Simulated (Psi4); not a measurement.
Single-point calculation of BSiH$_{4}$ClO$_{2}$

System: BSiH$_{4}$ClO$_{2}$, SMILES OB(Cl)O[SiH3].
Method: MP2/6-31G*, RHF (Psi4 1.11).

The geometry comes from this level: PBE0-D4/def2-TZVP.

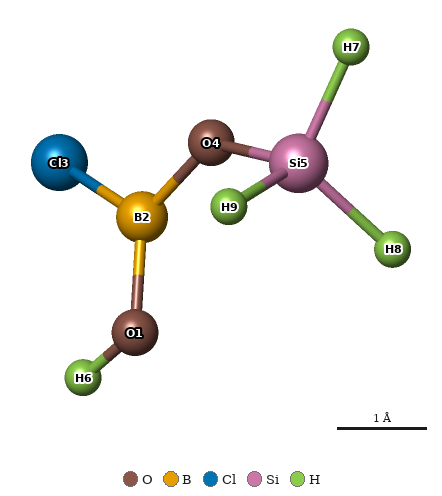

*The structure (ball-and-stick view, seen at a tilt; atoms are numbered from 1 in the order of the input).*

Input file (calc.dat)
```
memory 1.6 GB

molecule m {
  0 1
  O     -1.488800     0.491100     0.723100
  B     -0.230000     0.993200     0.686000
  Cl     0.150700     2.510600     1.524900
  O      0.744500     0.354700     0.017900
  Si     0.741000    -1.054400    -0.858000
  H     -2.103900     1.027600     1.228100
  H      2.126200    -1.243000    -1.344100
  H     -0.193300    -0.936400    -2.003700
  H      0.342200    -2.189700     0.008800
  symmetry c1
}

set {
  basis           6-31G*
  scf_type        df
  num_frozen_docc 13
}

E = energy("mp2")
print_variables()
```

Run on 1 thread of Intel Xeon @ 3.00GHz (Skylake/Cascade Lake), 64 GiB of memory available, shared host.

Launched with:
```bash
psi4 calc.dat calc.out -n 1
```

Log
```
Psi4 1.11 release

   => Loading Basis Set <=

    Name: 6-31G*
    Role: ORBITAL
    Keyword: BASIS

         ---------------------------------------------------------
                                   SCF
                              RHF Reference
                        1 Threads,   1525 MiB Core
         ---------------------------------------------------------

  ==> Geometry <==

    Molecular point group: c1
    Full point group: C1

    Geometry (in Angstrom), charge = 0, multiplicity = 1:

       Center              X                  Y                   Z               Mass
    ------------   -----------------  -----------------  -----------------  -----------------
         O           -1.595514831342    -0.230776311989     0.299399309040    15.994914619570
         B           -0.336714831342     0.271323688011     0.262299309040    11.009305360000
         CL           0.043985168658     1.788723688011     1.101199309040    34.968852682000
         O            0.637785168658    -0.367176311989    -0.405800690960    15.994914619570
         SI           0.634285168658    -1.776276311989    -1.281700690960    27.976926534650
         H           -2.210614831342     0.305723688011     0.804399309040     1.007825032230
         H            2.019485168658    -1.964876311989    -1.767800690960     1.007825032230
         H           -0.300014831342    -1.658276311989    -2.427400690960     1.007825032230
         H            0.235485168658    -2.911576311989    -0.414900690960     1.007825032230

  Running in c1 symmetry.

  Rotational constants: A =      0.25538  B =      0.05135  C =      0.04341 [cm^-1]
  Rotational constants: A =   7655.98107  B =   1539.28593  C =   1301.25709 [MHz]
  Nuclear repulsion =  265.838890842442993

  Charge       = 0
  Multiplicity = 1
  Electrons    = 56
  Nalpha       = 28
  Nbeta        = 28

  ==> Algorithm <==

  SCF Algorithm Type is DF.
  DIIS enabled.
  MOM disabled.
  Fractional occupation disabled.
  Guess Type is SAD.
  Energy threshold   = 1.00e-08
  Density threshold  = 1.00e-08
  Integral threshold = 1.00e-12

  ==> Primary Basis <==

  Basis Set: 6-31G*
    Blend: 6-31G*
    Number of shells: 42
    Number of basis functions: 91
    Number of Cartesian functions: 91
    Spherical Harmonics?: false
    Max angular momentum: 2

   => Loading Basis Set <=

    Name: (6-31G* AUX)
    Role: JKFIT
    Keyword: DF_BASIS_SCF

  ==> Integral Setup <==

  DFHelper Memory: AOs need 0.041 GiB; user supplied 1.118 GiB.
  SCF_SUBTYPE=INCORE selected. In-core MEM_DF algorithm will be used.
  Using in-core AOs.

  ==> MemDFJK: Density-Fitted J/K Matrices <==

    J tasked:                   Yes
    K tasked:                   Yes
    wK tasked:                   No
    Memory [MiB]:              1144
    Algorithm:                 Core
    Schwarz Cutoff:           1E-12
    Mask sparsity (%):       2.5601
    Fitting Condition:        1E-10

   => Auxiliary Basis Set <=

  Basis Set: (6-31G* AUX)
    Blend: CC-PVDZ-JKFIT
    Number of shells: 180
    Number of basis functions: 603
    Number of Cartesian functions: 603
    Spherical Harmonics?: false
    Max angular momentum: 3

  Minimum eigenvalue in the overlap matrix is 6.9425156256E-03.
  Reciprocal condition number of the overlap matrix is 1.0477547848E-03.
    Using symmetric orthogonalization.

  ==> Pre-Iterations <==

  SCF Guess: Superposition of Atomic Densities via on-the-fly atomic UHF (no occupation information).

   -------------------------
    Irrep   Nso     Nmo
   -------------------------
     A         91      91
   -------------------------
    Total      91      91
   -------------------------

  ==> Iterations <==

                           Total Energy        Delta E     RMS |[F,P]|

   @DF-RHF iter SAD:  -924.33903772753274   -9.24339e+02   0.00000e+00
   @DF-RHF iter   1:  -925.20442334579900   -8.65386e-01   5.88195e-03 ADIIS/DIIS
   @DF-RHF iter   2:  -925.29346670367829   -8.90434e-02   3.50872e-03 ADIIS/DIIS
   @DF-RHF iter   3:  -925.32887120552596   -3.54045e-02   4.07290e-04 ADIIS/DIIS
   @DF-RHF iter   4:  -925.33001894516451   -1.14774e-03   1.06382e-04 ADIIS/DIIS
   @DF-RHF iter   5:  -925.33009316175708   -7.42166e-05   3.46800e-05 DIIS
   @DF-RHF iter   6:  -925.33010110364796   -7.94189e-06   1.19660e-05 DIIS
   @DF-RHF iter   7:  -925.33010214593787   -1.04229e-06   3.02875e-06 DIIS
   @DF-RHF iter   8:  -925.33010224259851   -9.66606e-08   8.50892e-07 DIIS
   @DF-RHF iter   9:  -925.33010224966154   -7.06302e-09   1.82064e-07 DIIS
   @DF-RHF iter  10:  -925.33010224996065   -2.99110e-10   4.33745e-08 DIIS
   @DF-RHF iter  11:  -925.33010224997633   -1.56888e-11   9.36935e-09 DIIS
  Energy and wave function converged.

  ==> Post-Iterations <==

    Orbital Energies [Eh]
    ---------------------

    Doubly Occupied:

       1A   -104.814561     2A    -68.804470     3A    -20.603360
       4A    -20.584346     5A    -10.551080     6A     -8.019957
       7A     -8.017725     8A     -8.017497     9A     -7.713045
      10A     -6.158532    11A     -4.265754    12A     -4.264419
      13A     -4.264398    14A     -1.407325    15A     -1.362918
      16A     -1.104698    17A     -0.809524    18A     -0.767693
      19A     -0.655649    20A     -0.647731    21A     -0.615623
      22A     -0.583987    23A     -0.541942    24A     -0.528138
      25A     -0.479257    26A     -0.477068    27A     -0.461838
      28A     -0.460994

    Virtual:

      29A      0.132354    30A      0.181108    31A      0.202414
      32A      0.213275    33A      0.227766    34A      0.269683
      35A      0.289693    36A      0.329763    37A      0.389729
      38A      0.394444    39A      0.420429    40A      0.470490
      41A      0.519935    42A      0.561860    43A      0.596337
      44A      0.658059    45A      0.661446    46A      0.670614
      47A      0.694474    48A      0.791258    49A      0.818757
      50A      0.858671    51A      0.864480    52A      0.881460
      53A      0.978246    54A      1.043908    55A      1.064513
      56A      1.091518    57A      1.136095    58A      1.139807
      59A      1.203181    60A      1.218189    61A      1.262831
      62A      1.309578    63A      1.358229    64A      1.378886
      65A      1.404173    66A      1.413309    67A      1.454601
      68A      1.535620    69A      1.542866    70A      1.597145
      71A      1.622520    72A      1.740553    73A      1.768246
      74A      1.905594    75A      1.974011    76A      2.027382
      77A      2.179354    78A      2.180661    79A      2.413829
      80A      2.500340    81A      2.675370    82A      2.686529
      83A      2.818186    84A      3.064637    85A      3.136045
      86A      3.238302    87A      3.275718    88A      3.818212
      89A      4.263971    90A      4.359267    91A      4.769531

    Final Occupation by Irrep:
              A
    DOCC [    28 ]
    NA   [    28 ]
    NB   [    28 ]

  @DF-RHF Final Energy:  -925.33010224997633

   => Energetics <=

    Nuclear Repulsion Energy =            265.8388908424429928
    One-Electron Energy =               -1808.3709265589507140
    Two-Electron Energy =                 617.2019334665315000
    Total Energy =                       -925.3301022499763349

Computation Completed

Properties will be evaluated at   0.000000,   0.000000,   0.000000 [a0]

Properties computed using the SCF density matrix

 Multipole Moments:

 ------------------------------------------------------------------------------------
     Multipole            Electronic (a.u.)      Nuclear  (a.u.)        Total (a.u.)
 ------------------------------------------------------------------------------------

 L = 1.  Multiply by 2.5417464519 to convert [e a0] to [Debye]
 Dipole X            :         -0.5943182            0.0503979           -0.5439202
 Dipole Y            :          7.4049481           -7.7773067           -0.3723586
 Dipole Z            :          4.7742235           -4.8544016           -0.0801781
 Magnitude           :                                                    0.6640246

 ------------------------------------------------------------------------------------

	total time  =          2 seconds =       0.03 minutes

  //>>>>>>>>>>>>>>>>>>>>>>>>>>>>>>>>>>>//
  //               DFMP2               //
  //<<<<<<<<<<<<<<<<<<<<<<<<<<<<<<<<<<<//

   => Loading Basis Set <=

    Name: (6-31G* AUX)
    Role: RIFIT
    Keyword: DF_BASIS_MP2

	 --------------------------------------------------------
	                          DF-MP2
	      2nd-Order Density-Fitted Moller-Plesset Theory
	              RMP2 Wavefunction,   1 Threads

	 --------------------------------------------------------

   => Auxiliary Basis Set <=

  Basis Set: (6-31G* AUX)
    Blend: CC-PVDZ-RI
    Number of shells: 126
    Number of basis functions: 376
    Number of Cartesian functions: 438
    Spherical Harmonics?: true
    Max angular momentum: 3

	 --------------------------------------------------------
	                 NBF =    91, NAUX =   376
	 --------------------------------------------------------
	   CLASS    FOCC     OCC    AOCC    AVIR     VIR    FVIR
	   PAIRS      13      28      15      63      63       0
	 --------------------------------------------------------

	-----------------------------------------------------------
	 ==================> DF-MP2 Energies <====================
	-----------------------------------------------------------
	 Reference Energy          =    -925.3301022499763349 [Eh]
	 Singles Energy            =      -0.0000000000000000 [Eh]
	 Same-Spin Energy          =      -0.1661214743225192 [Eh]
	 Opposite-Spin Energy      =      -0.4687613723000339 [Eh]
	 Correlation Energy        =      -0.6348828466225531 [Eh]
	 Total Energy              =    -925.9649850965988662 [Eh]
	-----------------------------------------------------------
	 ================> DF-SCS-MP2 Energies <==================
	-----------------------------------------------------------
	 SCS Same-Spin Scale       =       0.3333333333333333 [-]
	 SCS Opposite-Spin Scale   =       1.2000000000000000 [-]
	 SCS Same-Spin Energy      =      -0.0553738247741731 [Eh]
	 SCS Opposite-Spin Energy  =      -0.5625136467600407 [Eh]
	 SCS Correlation Energy    =      -0.6178874715342138 [Eh]
	 SCS Total Energy          =    -925.9479897215105666 [Eh]
	-----------------------------------------------------------

	total time  =          0 seconds =       0.00 minutes

  Variable Map:
  ----------------------------------------------------------------------------
  "CURRENT CORRELATION ENERGY"           =>      -0.634882846623
  "CURRENT ENERGY"                       =>    -925.964985096599
  "CURRENT REFERENCE ENERGY"             =>    -925.330102249976
  "CUSTOM SCS-MP2 CORRELATION ENERGY"    =>      -0.617887471534
  "CUSTOM SCS-MP2 TOTAL ENERGY"          =>    -925.947989721511
  "DD SOLVATION ENERGY"                  =>       0.000000000000
  "HF KINETIC ENERGY"                    =>     924.593184741007
  "HF POTENTIAL ENERGY"                  =>   -1849.923286990983
  "HF TOTAL ENERGY"                      =>    -925.330102249976
  "HF VIRIAL RATIO"                      =>       2.000797018106
  "MP2 CORRELATION ENERGY"               =>      -0.634882846623
  "MP2 DOUBLES ENERGY"                   =>      -0.634882846623
  "MP2 OPPOSITE-SPIN CORRELATION ENERGY" =>      -0.468761372300
  "MP2 SAME-SPIN CORRELATION ENERGY"     =>      -0.166121474323
  "MP2 SINGLES ENERGY"                   =>      -0.000000000000
  "MP2 TOTAL ENERGY"                     =>    -925.964985096599
  "NUCLEAR REPULSION ENERGY"             =>     265.838890842443
  "ONE-ELECTRON ENERGY"                  =>   -1808.370926558951
  "PCM POLARIZATION ENERGY"              =>       0.000000000000
  "PE ENERGY"                            =>       0.000000000000
  "SCF ITERATION ENERGY"                 =>    -925.330102249976
  "SCF ITERATIONS"                       =>      11.000000000000
  "SCF TOTAL ENERGY"                     =>    -925.330102249976
  "SCS-MP2 CORRELATION ENERGY"           =>      -0.617887471534
  "SCS-MP2 TOTAL ENERGY"                 =>    -925.947989721511
  "TWO-ELECTRON ENERGY"                  =>     617.201933466532

  Array Variable Map:
  ----------------------------------------------------------------------------
  "CURRENT DIPOLE"                       =>      -0.543920244202 ... -0.080178136401 1 by 3
  "SCF DIPOLE"                           =>      -0.543920244202 ... -0.080178136401 1 by 3
  "SCF TOTAL ENERGIES"                   =>    -924.339037727533 ... -925.330102249976 1 by 12

    Psi4 run time: 0:00:01.80
```

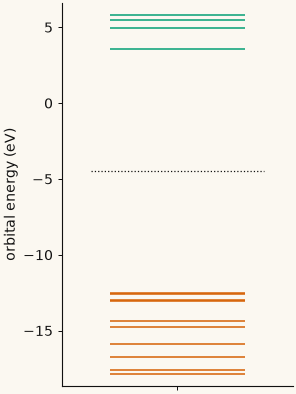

*Orbital energies near the frontier (SCF reference); the dotted line parts filled from empty levels, and levels within 0.02 eV of each other stand side by side.*

Highest filled −12.54 eV, lowest empty 3.60 eV, 16.14 eV apart.

Summary

| quantity | value |
| --- | --- |
| outcome | converged |
| total energy | −925.964985 hartree |
| SCF energy | −925.330102 hartree |
| MP2 energy | −925.964985 hartree |
| correlation energy | −0.634883 hartree |
| basis functions | 91 |
| HOMO of the SCF reference | −12.54 eV |
| LUMO of the SCF reference | 3.60 eV |
| wall time | 3.3 s |
| peak memory | 0.23 GiB |
